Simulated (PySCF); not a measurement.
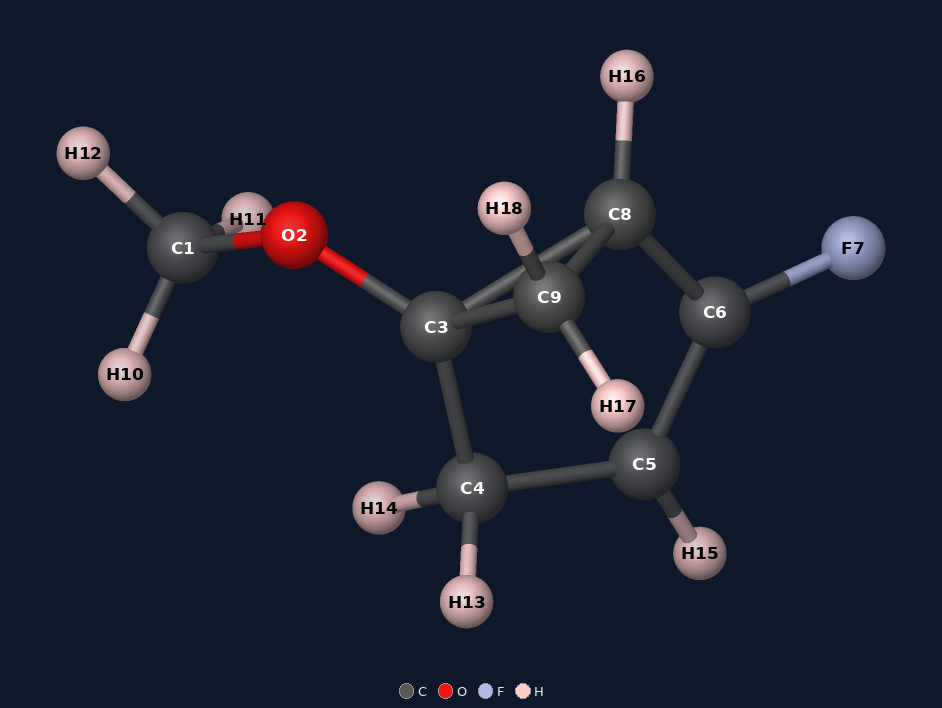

State: charge +1, doublet. The computed structure is the end point of a GFN2-xTB optimisation. No frequency run is at hand to confirm it as a minimum. Level of theory: UKS B3LYP, pcH-1 on C F H O, non-relativistic (PySCF 2.14.0). Fermi-contact and spin-dipolar terms alone, no spin-orbit part.

**Which nucleus has the largest dipolar (anisotropic) hyperfine coupling?**

19F at F7: principal values −68.2, −23.2, 91.4 MHz.

List the isotropic and dipolar parts for the nuclei with the largest dipolar parts, one of each equivalent set.

```json
{"atom": "F7", "isotope": "19F", "a_iso (MHz)": "16.3", "dipolar part (MHz)": "−68.2, −23.2, 91.4"}
{"atom": "C5", "isotope": "13C", "a_iso (MHz)": "41.9", "dipolar part (MHz)": "−38.8, −37.3, 76.1"}
{"atom": "O2", "isotope": "17O", "a_iso (MHz)": "−19.9", "dipolar part (MHz)": "−64.1, 31.6, 32.5"}
{"atom": "C8", "isotope": "13C", "a_iso (MHz)": "24.2", "dipolar part (MHz)": "−30.0, −28.5, 58.5"}
{"atom": "C3", "isotope": "13C", "a_iso (MHz)": "−3.1", "dipolar part (MHz)": "−15.1, −12.7, 27.8"}
{"atom": "H15", "isotope": "1H", "a_iso (MHz)": "−31.6", "dipolar part (MHz)": "−18.2, −2.1, 20.3"}
{"atom": "H16", "isotope": "1H", "a_iso (MHz)": "−23.6", "dipolar part (MHz)": "−13.8, −3.5, 17.3"}
{"atom": "C9", "isotope": "13C", "a_iso (MHz)": "5.2", "dipolar part (MHz)": "−7.3, −3.6, 10.9"}
```

Run time: the PySCF run behind this (18 atoms in its input) took 1.7 min of wall time on one thread of Arm Neoverse V1, with a peak memory of 1.1 GiB. The host was shared, so the time is rough.
